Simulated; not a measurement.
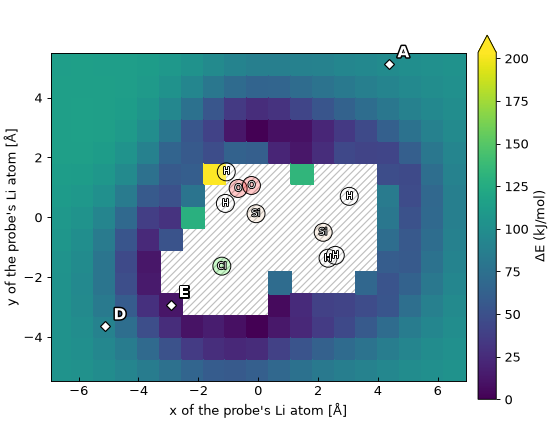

ClH₅O₂Si₂ (SMILES O[Si](O)([SiH3])Cl) with the probe Li+. The probe is moved over the molecule's main plane. Coordinates scanned: (1) x of the probe's Li atom; (2) y of the probe's Li atom. Nothing is relaxed (molecule and probe rigid). Grid: 19 × 15 points. At 53 points there is no value (left out of the scan, as a rule where atoms come close). Points are written as (first, second). Energies are in kJ/mol, from the lowest grid point. Energies and slopes of some neighbouring points disagree (a jump in structure or state, or too coarse a mesh). All numbers below come from RKS B3LYP-D4/def2-SVP.

In the figure: one coloured cell a grid point, labelled circles for the molecule's atoms, projected on the plane, one colour for all values above the top of the scale, hatched blanks where no value was computed, lettered points.

Q: Rank the lettered points by energy, lowest first.

A: E (11 kJ/mol), D (89 kJ/mol), A (98 kJ/mol).

The run behind this (11 atoms in its input) took 27 min of wall time on one thread of Arm Neoverse V2. Command: `dft run input.yaml --threads 1 --pin off --max-ram 2560MiB --backend cpu --events-out ev --progress --plain --runs-dir out`. The host was shared, so the time is rough. The program was a development build.
